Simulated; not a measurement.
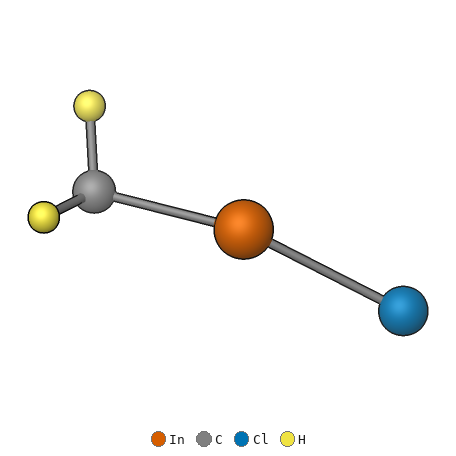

Ball-and-stick drawing of a structure.

The geometry was computed by an optimisation with PBE0-D4/def2-TZVP.

Identify the structure.

The molecule is CH₂ClIn. Coordination: 1 In bent; 1 C trigonal pyramidal.

Cost: the PBE0-D4/def2-TZVP relaxation behind this (5 atoms in its input) needed 14 s on 4 threads of Arm Neoverse V2. The host was shared, and the program was a development build.
